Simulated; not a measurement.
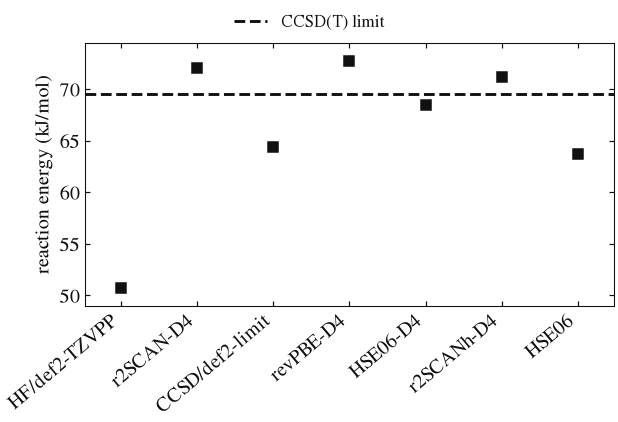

Electronic reaction energy of GaH₂SeSF ([F][Ga]([SH])[SeH]) + H₂ ([H][H]) → GaH₂SeF ([F][GaH][SeH]) + H₂S (S) (SMILES in brackets) at several levels (functionals in def2-TZVPP unless a basis is named), isolated molecules at PBE0-D4 triple-zeta geometries, minima by their frequencies, no zero-point or thermal terms. The line is frozen-core CCSD(T) at the basis limit (MP2 extrapolated from triple and quadruple zeta, plus CCSD(T) less MP2 in a smaller set). No dispersion term is added to HSE06.

**What range do the values span, the line included?**

From 50.7 kJ/mol (HF/def2-TZVPP) to 72.7 kJ/mol (revPBE-D4).

**Give the values.**

| level | kJ/mol | less CCSD(T) limit |
| --- | --- | --- |
| HF/def2-TZVPP | 50.7 | −18.8 |
| r2SCAN-D4 | 72.0 | 2.5 |
| CCSD/def2-limit | 64.4 | −5.1 |
| revPBE-D4 | 72.7 | 3.2 |
| HSE06-D4 | 68.4 | −1.1 |
| r2SCANh-D4 | 71.2 | 1.7 |
| HSE06 | 63.6 | −5.9 |
| CCSD(T) limit | 69.5 | 0.0 |

Known limits of this run: no scalar relativity up to krypton; outer-core shells are correlated without core-valence functions, which makes the correlated values less sure.
